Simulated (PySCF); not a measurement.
## Electronic structure of C₄H₂NO₂ (SMILES N#C/C=C/C([O])=O) (doublet) in real space

```xyz
9

N     3.2066   -0.0549    0.2244
C     2.0853   -0.2225    0.0749
C     0.7047   -0.4643   -0.1225
C    -0.1919    0.4577    0.1535
C    -1.8185    0.1361   -0.0933
O    -1.9527   -0.9748   -0.5186
O    -2.4234    1.1203    0.2282
H     0.4439   -1.4426   -0.5086
H    -0.0403    1.4511    0.5368
```

Geometry: GFN2-xTB.

Method: UKS B3LYP, pcH-1 on C H N O, non-relativistic, mean-field spin-orbit, GIAO in PySCF 2.14.0, density-fitted response routines.

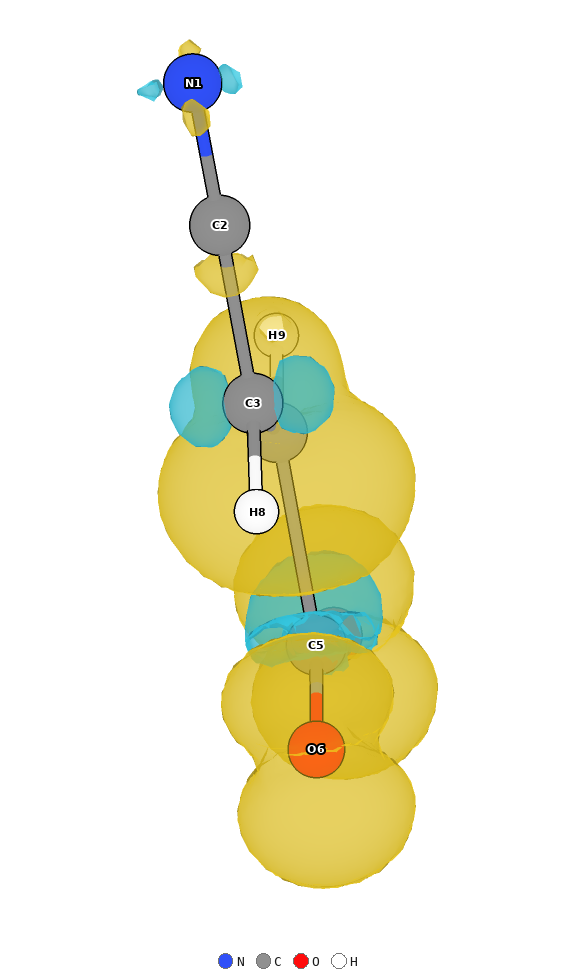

Figure 1. Isosurfaces of the spin density at +0.03 (yellow) and −0.03 e/Å³ (cyan), seen at an oblique angle.

### Describe the spin distribution.

The unpaired spin (1 electron) lies mostly on O7 (about 0.3), C4 (about 0.3) and O6 (about 0.3), in electrons by Hirshfeld's partition.

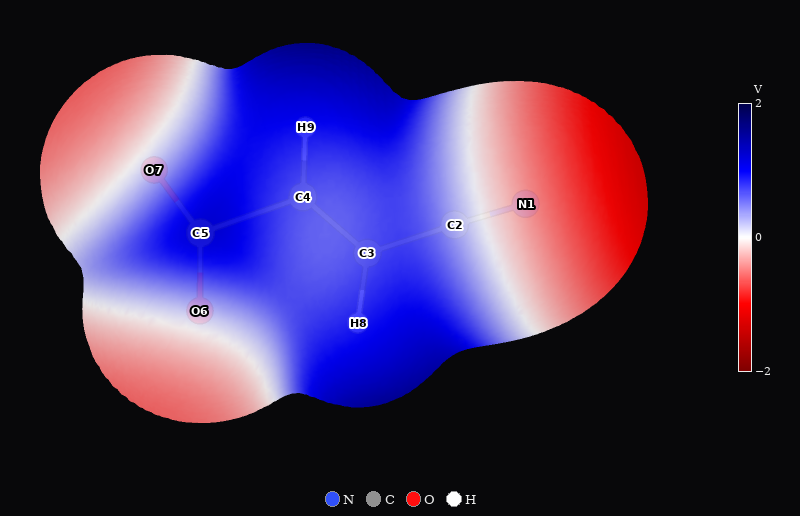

Figure 2. The molecular electrostatic potential painted on the density surface at 0.001 e/bohr³, seen across its widest extent; red is negative and blue positive.

### Where is the surface potential most negative and most positive?

The most negative region (about −1.3 V) lies over N1, the most positive (about +1.6 V) over H9. N1 is a likely acceptor of a hydrogen bond.

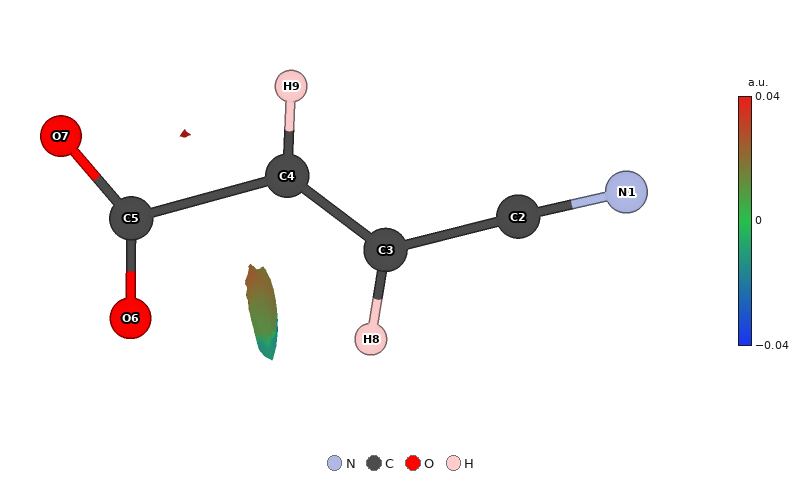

Figure 3. Non-covalent interaction (NCI) plot: the surface where the reduced density gradient is 0.6, for densities under 0.05 a.u., coloured by sign(λ₂)ρ; seen at a tilt.

### What holds or crowds the atoms apart from the covalent bonds?

Between O6 and C5 on one side and C3 and H8 on the other: a weak contact, attractive (blue-green) on one side and crowded (olive to red) on the other.

Cost: the PySCF run behind this (9 atoms in its input) took 29 s of wall time on one thread of Arm Neoverse V2, with a peak memory of 0.66 GiB. The host was shared, so the time is rough.
